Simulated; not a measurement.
**Geometry relaxation, with input and output: CH$_{5}$AlFNTe (part 1 of 2)**

System: CH$_{5}$AlFNTe, SMILES [NH2][AlH][CH](F)[TeH].
Method: RKS B3LYP-D4/def2-SVP.

It belongs to a series of runs on one base structure; here: end point B relaxed. Figures and captions count atoms from 1; the log counts them from 0 in places.

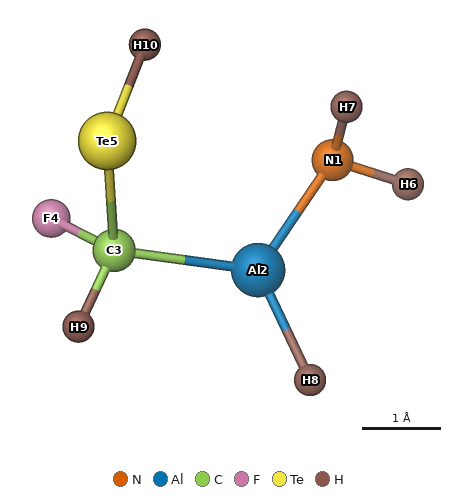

The starting structure (ball-and-stick view, seen at a tilt; atoms are numbered from 1 in the order of the input). Sticks mark near contacts.

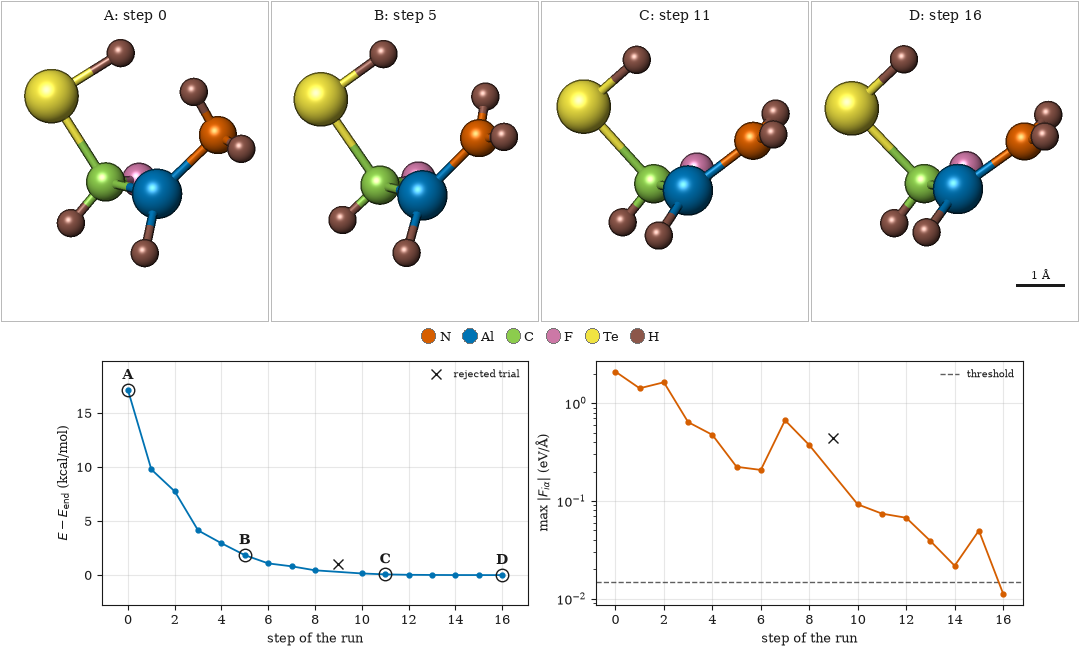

Frames of the relaxation (ball-and-stick view, seen at a tilt) above the curves, on which the letters mark them (the first geometry is step 0 here and step 1 in the log).

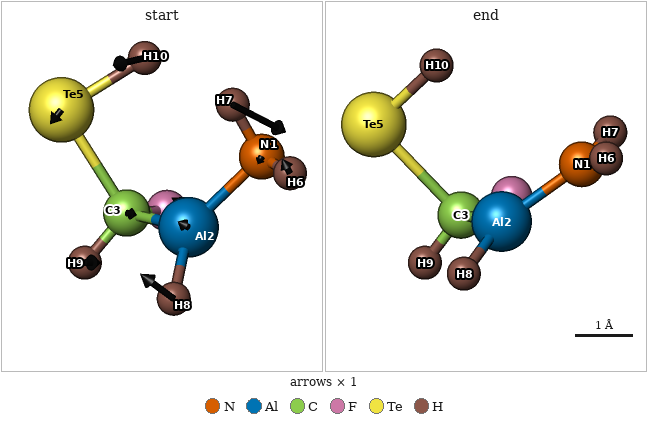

Before (left) and after (right) the relaxation, at one scale (ball-and-stick view, seen at a tilt). The black arrows give the displacements, at true length. The largest move after the best rigid fit is that of H7, 1.42 Å. Largest moves by element: H 1.42 Å, F 0.44 Å, Te 0.33 Å, Al 0.25 Å, C 0.21 Å, N 0.16 Å. Distances before and after: N1–Al2 1.848 → 1.772 Å, C3–Te5 2.155 → 2.231 Å, N1–H7 1.089 → 1.016 Å, Te5–H10 1.730 → 1.675 Å. Among the angles that change: Al2–N1–H7 107.7° → 124.7°, Al2–N1–H6 110.2° → 125.4°, Al2–C3–Te5 110.0° → 100.2°. The energy falls by 17.1 kcal/mol in 16 geometry steps. The largest force component goes from 2.1 to 0.011 eV/Å. The line search rejected the trial step at point 9 (counted from 0) and went back. (Atoms are counted from 1 in the order of the input.)

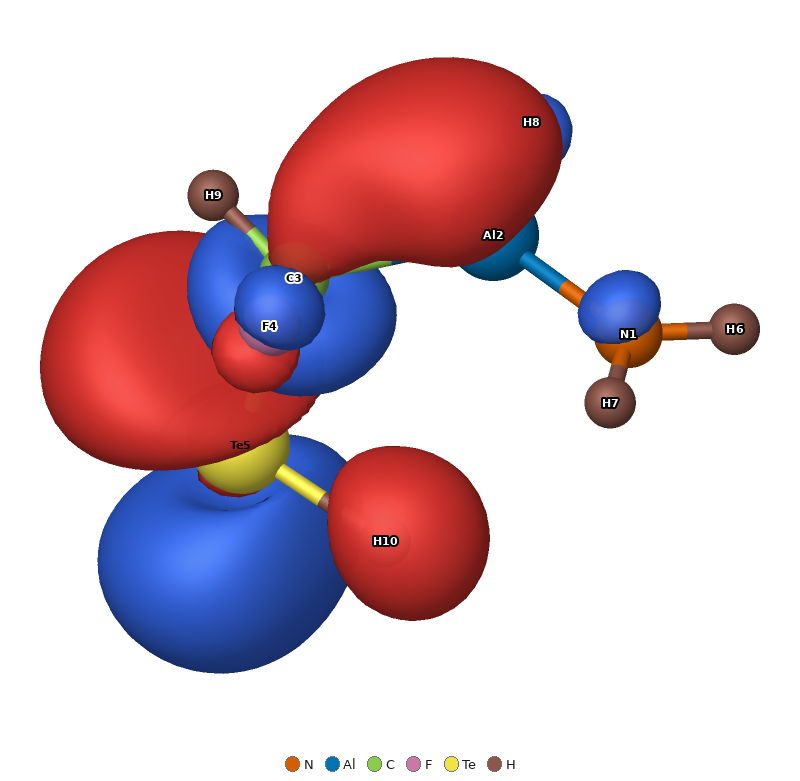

One frontier orbital at ±0.1 Å⁻³ᐟ² (red and blue are the two phases), seen at a tilt. The LUMO, at −1.19 eV. It lies mainly on Te5 (50 %), C3 (20 %) and Al2 (15 %).

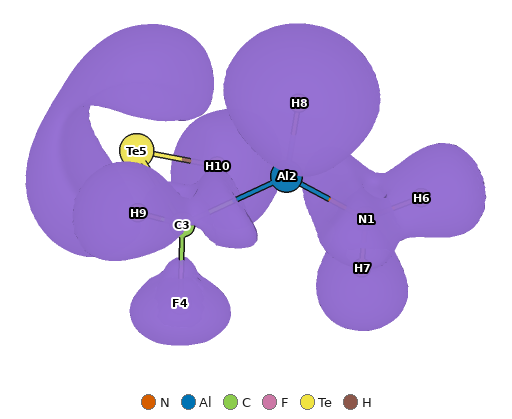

Isosurface of the electron localisation function at 0.75 (purple), seen from the side. Core shells and regions of very low density are left out. Profiles from the grid: C–F (1.38 Å): the ELF peaks at about 0.85 between the atoms, which marks a shared but strongly polarised pair. Al–N (1.77 Å): the ELF peaks at about 0.90 in the valence shell of N, 0.7 Å from its nucleus, and is about 0.60 at the midpoint.

These pictures come from the run below.

**Input**
```yaml
crystal:
  periodic: [false, false, false]
  atoms:
    - { symbol: "N", position_ang: [-1.5056, -0.343, -1.2015] }
    - { symbol: Al, position_ang: [-0.1352, -1.0848, -0.208] }
    - { symbol: C, position_ang: [0.9757, 0.059, 0.9489] }
    - { symbol: F, position_ang: [0.2931, 0.6932, 1.905] }
    - { symbol: Te, position_ang: [2.0123, 1.5269, -0.2411] }
    - { symbol: H, position_ang: [-2.00409, -1.09521, -1.75629] }
    - { symbol: H, position_ang: [-1.05503, 0.2739, -1.97756] }
    - { symbol: H, position_ang: [0.1765, -2.6359, -0.3028] }
    - { symbol: H, position_ang: [1.7655, -0.5617, 1.5136] }
    - { symbol: H, position_ang: [0.4972, 2.2865, -0.5899] }
basis:
  gaussian: { orbitals: def2-SVP }
hamiltonian:
  xc: b3lyp
  dispersion: d4
relax:
  f_tol: 0.015
  max_steps: 40
output:
  orbitals: {}
```

Launch command:
```bash
dft run input.yaml --threads 2 --pin off --max-ram 3072MiB --backend cpu --events-out ev --progress --plain --runs-dir out
```

**Output**
```
The last accepted step is kept in [file] (removed where the run ends without a failure and the disk answers)
Engine: dft, x86_64-unknown-linux-gnu
Functional definition: B3LYP
  parameter a0 = 0.2
  parameter ax = 0.72
  parameter ac = 0.81
  exchange = (1 - a0 - ax)*slater_x + ax*b88_x + a0*exact_x
  correlation = (1 - ac)*vwn_rpa_c + ac*lyp_c
1282 factors; integrals over basis functions are off by at most 3.4e-4 eV
mean field evaluation 1: about -19202.8291 eV, gradient 6.4e1 eV
mean field evaluation 2: about -19170.8435 eV, gradient 1.2e2 eV
mean field evaluation 4: about -19211.3829 eV, gradient 1.1e1 eV
mean field evaluation 8: about -19211.7487 eV, gradient 2.5e-1 eV
mean field evaluation 16: about -19211.7489 eV, gradient 2.8e-5 eV
mean field -19211.74888635 eV, -706.0187493822 hartree, gradient 1.2e-5 eV, S^2 0.000000; 0 other end points of the search recorded, 0 dependent functions left out
the calculation of the forces begins
reference -19211.74915367 eV, -706.0187592060 hartree; 32, 32 occupied and 79, 79 virtual orbitals, 1282 factors
relax step   1: F+E_penalty+E_count = -19212.14702064 eV  Δ(F+E_penalty+E_count) = +0.000e0 eV  max|allowed force component| = 2.100e0 eV/Å  Δτ_max = 0.0000 Å  (29 SCF iters, accepted)
these checks for a lower state are left out or cut short: starts, cluster_reference, orbital_swaps, neighbouring_geometries, increment
1282 factors; integrals over basis functions are off by at most 3.5e-4 eV
mean field -19212.06724295 eV, -706.0304487716 hartree, gradient 1.4e-5 eV, S^2 0.000000; 0 other end points of the search recorded, 0 dependent functions left out
[... from here on the field's lines of each further geometry are left out, up to the last ...]
relax step   2: F+E_penalty+E_count = -19212.46555988 eV  Δ(F+E_penalty+E_count) = -3.185e-1 eV  max|allowed force component| = 1.418e0 eV/Å  Δτ_max = 0.1927 Å  (31 SCF iters, accepted)
relax step   3: F+E_penalty+E_count = -19212.55337938 eV  Δ(F+E_penalty+E_count) = -8.782e-2 eV  max|allowed force component| = 1.633e0 eV/Å  Δτ_max = 0.1920 Å  (30 SCF iters, accepted)
relax step   4: F+E_penalty+E_count = -19212.71026267 eV  Δ(F+E_penalty+E_count) = -1.569e-1 eV  max|allowed force component| = 6.399e-1 eV/Å  Δτ_max = 0.1998 Å  (29 SCF iters, accepted)
relax step   5: F+E_penalty+E_count = -19212.76181003 eV  Δ(F+E_penalty+E_count) = -5.155e-2 eV  max|allowed force component| = 4.744e-1 eV/Å  Δτ_max = 0.1956 Å  (30 SCF iters, accepted)
relax step   6: F+E_penalty+E_count = -19212.80958189 eV  Δ(F+E_penalty+E_count) = -4.777e-2 eV  max|allowed force component| = 2.236e-1 eV/Å  Δτ_max = 0.2000 Å  (29 SCF iters, accepted)
relax step   7: F+E_penalty+E_count = -19212.84263978 eV  Δ(F+E_penalty+E_count) = -3.306e-2 eV  max|allowed force component| = 2.076e-1 eV/Å  Δτ_max = 0.2000 Å  (30 SCF iters, accepted)
relax step   8: F+E_penalty+E_count = -19212.85434384 eV  Δ(F+E_penalty+E_count) = -1.170e-2 eV  max|allowed force component| = 6.685e-1 eV/Å  Δτ_max = 0.1942 Å  (31 SCF iters, accepted)
relax step   9: F+E_penalty+E_count = -19212.87035711 eV  Δ(F+E_penalty+E_count) = -1.601e-2 eV  max|allowed force component| = 3.726e-1 eV/Å  Δτ_max = 0.0813 Å  (31 SCF iters, accepted)
relax step  10: F+E_penalty+E_count = -19212.84371609 eV  Δ(F+E_penalty+E_count) = +2.664e-2 eV  max|allowed force component| = 4.413e-1 eV/Å  Δτ_max = 0.1950 Å  (30 SCF iters, rejected (line search))
relax step  11: F+E_penalty+E_count = -19212.88299416 eV  Δ(F+E_penalty+E_count) = -1.264e-2 eV  max|allowed force component| = 9.234e-2 eV/Å  Δτ_max = 0.0962 Å  (31 SCF iters, accepted)
relax step  12: F+E_penalty+E_count = -19212.88669221 eV  Δ(F+E_penalty+E_count) = -3.698e-3 eV  max|allowed force component| = 7.426e-2 eV/Å  Δτ_max = 0.0999 Å  (30 SCF iters, accepted)
relax step  13: F+E_penalty+E_count = -19212.88840255 eV  Δ(F+E_penalty+E_count) = -1.710e-3 eV  max|allowed force component| = 6.737e-2 eV/Å  Δτ_max = 0.0493 Å  (32 SCF iters, accepted)
relax step  14: F+E_penalty+E_count = -19212.88901748 eV  Δ(F+E_penalty+E_count) = -6.149e-4 eV  max|allowed force component| = 3.899e-2 eV/Å  Δτ_max = 0.0178 Å  (31 SCF iters, accepted)
relax step  15: F+E_penalty+E_count = -19212.88934996 eV  Δ(F+E_penalty+E_count) = -3.325e-4 eV  max|allowed force component| = 2.179e-2 eV/Å  Δτ_max = 0.0153 Å  (24 SCF iters, accepted)
relax step  16: F+E_penalty+E_count = -19212.88940652 eV  Δ(F+E_penalty+E_count) = -5.657e-5 eV  max|allowed force component| = 4.984e-2 eV/Å  Δτ_max = 0.0284 Å  (31 SCF iters, accepted)
the calculation of the forces begins
reference -19212.48732915 eV, -706.0458866547 hartree; 32, 32 occupied and 79, 79 virtual orbitals, 1282 factors
relax step  17: F+E_penalty+E_count = -19212.88965529 eV  Δ(F+E_penalty+E_count) = -2.488e-4 eV  max|allowed force component| = 1.131e-2 eV/Å  Δτ_max = 0.0084 Å  (25 SCF iters, accepted)
1282 factors; integrals over basis functions are off by at most 3.9e-4 eV
mean field -19212.48706193 eV, -706.0458768345 hartree, gradient 1.8e-5 eV, S^2 0.000000; 1 other end points of the search recorded, 0 dependent functions left out
the calculation of the forces begins
reference -19212.48732915 eV, -706.0458866547 hartree; 32, 32 occupied and 79, 79 virtual orbitals, 1282 factors
Total energy: -19212.88992251 eV, -706.0606816878 hartree
Atom 0 at    -1.445459    -0.452318    -1.133997 Å, force     0.001982     0.002304     0.003316 eV/Å
Atom 1 at     0.023472    -1.058813    -0.349377 Å, force    -0.005863    -0.003557    -0.011310 eV/Å
Atom 2 at     0.814389     0.086825     1.052082 Å, force     0.002927     0.003428     0.008454 eV/Å
Atom 3 at    -0.042181     0.913823     1.748083 Å, force     0.001863    -0.001532    -0.001284 eV/Å
Atom 4 at     2.265534     1.261558    -0.168751 Å, force    -0.003887     0.003071    -0.009095 eV/Å
Atom 5 at    -1.918643    -0.891414    -1.917743 Å, force     0.000362    -0.002015    -0.002506 eV/Å
Atom 6 at    -1.940843     0.391962    -0.861662 Å, force    -0.001724     0.001948     0.001835 eV/Å
Atom 7 at     0.677284    -2.429653    -0.769811 Å, force     0.002634    -0.003163     0.001804 eV/Å
Atom 8 at     1.501593    -0.405184     1.763570 Å, force    -0.002193    -0.003178     0.008284 eV/Å
Atom 9 at     1.085234     1.702104    -1.272043 Å, force     0.003900     0.002693     0.000502 eV/Å
Dipole moment:    -0.140128    -0.076405    -0.157942 e Å
```

**Trajectory as extended XYZ (Å, eV, eV/Å), 17 frames, from step=1 to step=17**
```
10
Properties=species:S:1:pos:R:3:forces:R:3 step=1 energy=-19212.14702
N    -1.5056   -0.3430   -1.2015    1.2704  -0.3017  -2.0999
Al   -0.1352   -1.0848   -0.2080   -0.5681   0.1533  -0.6707
C     0.9757    0.0590    0.9489    1.2817  -1.9808   0.3841
F     0.2931    0.6932    1.9050   -1.3615   1.1385   1.5439
Te    2.0123    1.5269   -0.2411   -0.2353   0.7195  -0.6539
H    -2.0041   -1.0952   -1.7563    0.4699   1.0427   0.7492
H    -1.0550    0.2739   -1.9776   -1.1509  -0.9666   1.6591
H     0.1765   -2.6359   -0.3028   -0.0234  -0.0268   0.0931
H     1.7655   -0.5617    1.5136   -0.4142   0.6083  -1.0709
H     0.4972    2.2865   -0.5899    0.7313  -0.3862   0.0661
10
Properties=species:S:1:pos:R:3:forces:R:3 step=2 energy=-19212.46556
N    -1.4798   -0.3830   -1.2067    1.1621   0.3357  -1.4181
Al   -0.1092   -1.1029   -0.2343   -0.4965   0.2540  -0.1743
C     0.9199    0.0556    1.0042    0.8780  -0.8436   0.1046
F     0.2109    0.6540    2.0065   -0.0693   0.2989   0.2055
Te    1.9994    1.5105   -0.2875    0.3956  -0.2182   0.2109
H    -1.9477   -1.0710   -1.8259    0.1334   0.4924   0.4193
H    -1.1491    0.3941   -1.8599   -0.7862  -1.0272   1.1694
H     0.1872   -2.6612   -0.2665    0.0051   0.0401   0.0034
H     1.8108   -0.4902    1.4484   -0.6858   0.3611  -0.2289
H     0.5780    2.2131   -0.6879   -0.5364   0.3067  -0.2917
```

Time and hardware: the B3LYP-D4/def2-SVP relaxation behind this (10 atoms in its input) took 54 s on 2 threads of AMD EPYC 7R13 (Zen 3), with a peak memory of 0.3 GiB. The host was shared with other jobs. The program was a development build.
